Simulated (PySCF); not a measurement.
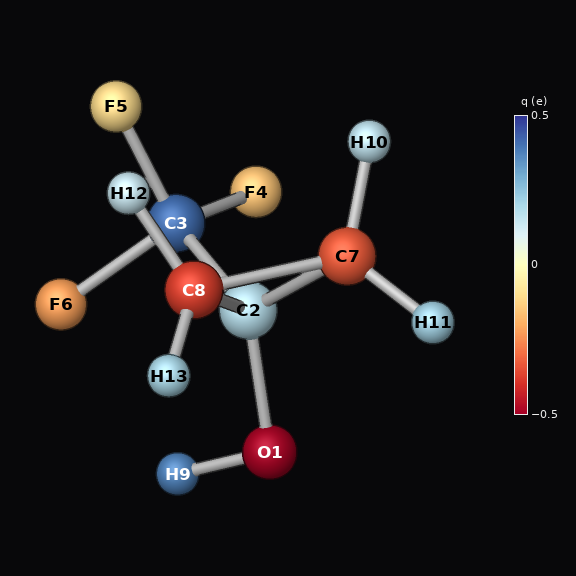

Atoms are coloured by their ESP-fitted charges. Geometry: a distorted geometry made from a computed GFN2-xTB structure, not a minimum. Level of theory: PBE0/pcSseg-1, gas phase (PySCF 2.14.0).

Give the ESP-fitted charges atom by atom.

```csv
atom,value (e)
O1,−0.49
C2,0.17
C3,0.41
F4,−0.15
F5,−0.10
F6,−0.22
C7,−0.33
C8,−0.37
H9,0.37
H10,0.16
H11,0.21
H12,0.14
H13,0.20
```

Cost: the PBE0/pcSseg-1 NMR shielding run behind this (13 atoms in its input) needed 15 s of wall time on one thread (processor not recorded).
